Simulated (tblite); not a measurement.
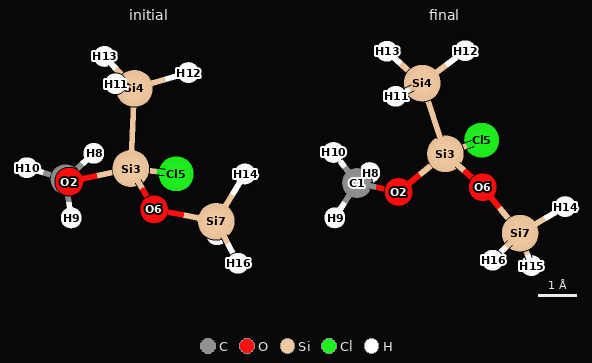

The structure of CH9ClO2Si3 before (left) and after (right) a relaxation, at one scale.

Style: ball-and-stick. Shown from a free direction.

All numbers below come from GFN2-xTB geometry optimisation, gas phase in tblite 0.8.0. 

Summarise the run.

The energy falls by 168.8 kJ/mol in 159 geometry steps. O6 moves most after the best rigid fit: 1.30 Å. Largest moves by element: O 1.30 Å, H 1.14 Å, Cl 1.08 Å, Si 0.81 Å, C 0.19 Å. Some distances before and after: Cl5–Si7 2.981 → 4.105 Å, Si3–Si7 2.760 → 3.185 Å, Si3–O6 1.718 → 1.609 Å, O6–Si7 1.719 → 1.626 Å. Among the angles between lasting bonds that change: Si3–O6–Si7 106.8° → 159.7°, C1–O2–Si3 106.4° → 127.8°, O2–Si3–O6 111.8° → 104.0°. Among other motions, groups turn about C1–O2 by about 85°, Si3–O6 by about 80°, O6–Si7 by about 60°.

The GFN2-xTB geometry optimisation behind this (16 atoms in its input) took 2.7 s (wall time) on one thread of Intel Xeon Platinum 8259CL, with a peak memory of 0.18 GiB. The host was shared with other jobs.
